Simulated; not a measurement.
**H4OSi···H2: density, localisation and related maps**

```xyz
8

Si   -0.4431    0.4689   -0.2034
O    -0.2769   -0.4189    1.2106
H    -1.0301   -0.3774    1.8255
H     0.8251    0.2435   -0.9553
H    -0.6203    1.9350    0.0700
H    -1.6127    0.0063   -1.0240
H     2.2174   -2.5508    2.1244
H     1.6710   -2.0758    1.9202
```

Level of theory: RKS PBE/def2-mTZVP.

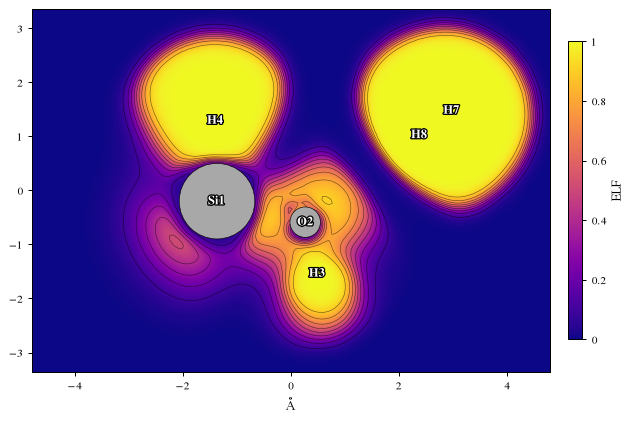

Figure 1. Electron localisation function on the plane of atoms Si1, O2 and H3. Grey discs cover the atomic cores.

What does the map show?

Answer. The section cuts through Si, O and H sites.
O2···H8 (2.65 Å): the ELF dips to about 0 between them; a weak contact between the two molecules.
Si–O (1.68 Å): the ELF peaks at about 0.90 between the atoms (a polar covalent bond).
H–H (0.75 Å): the ELF is about 1 at the midpoint.
O–H (0.97 Å): the ELF climbs to about 1 towards the hydrogen, as it does in any bond to H; a covalent bond by its length.
Si–H (1.49 Å): the ELF climbs to about 1 towards the hydrogen.
The ELF also peaks beside O2, away from the bonds: lone-pair regions.

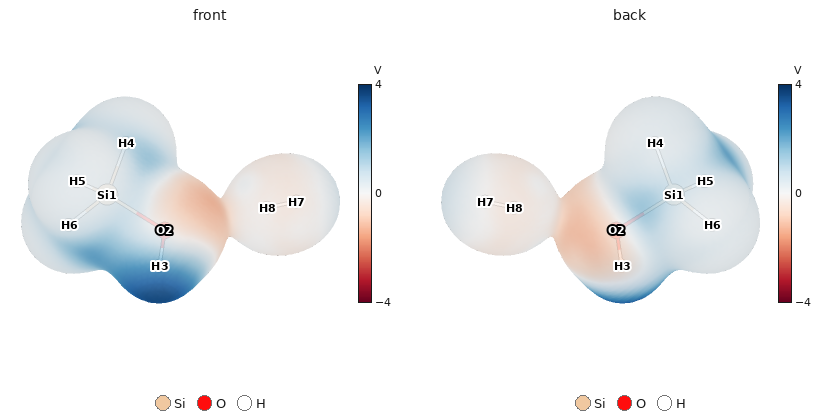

Figure 2. The electrostatic potential painted on the density surface at 0.004 e/bohr³, seen from the front and from behind; red is negative and blue positive.

Which sites attract a positive test charge, and which a negative one?

Answer. A positive charge is drawn to the negative regions and a negative charge to the positive ones. The most negative region (about −1.2 V, or −28 kcal/mol for a unit charge) lies over O2, the most positive (about +3.6 V, or +83 kcal/mol for a unit charge) over H3. O2 is a likely acceptor of a hydrogen bond.

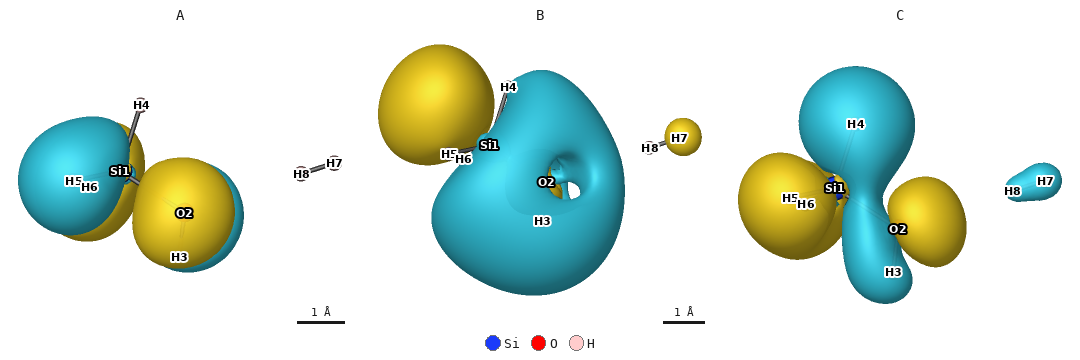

Figure 3. Three frontier orbitals at ±0.06 Å⁻³ᐟ² (yellow and cyan are the two phases), in no order.

Which picture is the HOMO−1, the HOMO and the LUMO?

Answer. C is the HOMO−1 (−8.02 eV). Its weight (Hirshfeld) is mainly on O2 (about 30 %), Si1 (about 30 %), H4 (about 20 %), H5 (about 10 %) and H6 (about 10 %). A is the HOMO (−7.22 eV). It lies mainly on O2 (about 55 %), Si1 (about 20 %), H6 (about 10 %) and H5 (about 10 %). B is the LUMO (−0.95 eV). It lies mainly on Si1 (about 50 %), H3 (about 20 %) and O2 (about 15 %).

What is the HOMO–LUMO gap?

Answer. 6.27 eV between the orbital energies.

A run of the PBE/def2-mTZVP relaxation behind this (8 atoms in its input) needed 36 s of wall time on one thread of Intel Xeon Platinum 8259CL (Skylake/Cascade Lake), with a peak memory of 0.13 GiB. Launch command: `dft run input.yaml --threads 1 --pin off --max-ram 2048MiB --backend cpu --events-out ev --progress --plain --runs-dir out`. The host was shared, so the time is rough. The program was a development build.
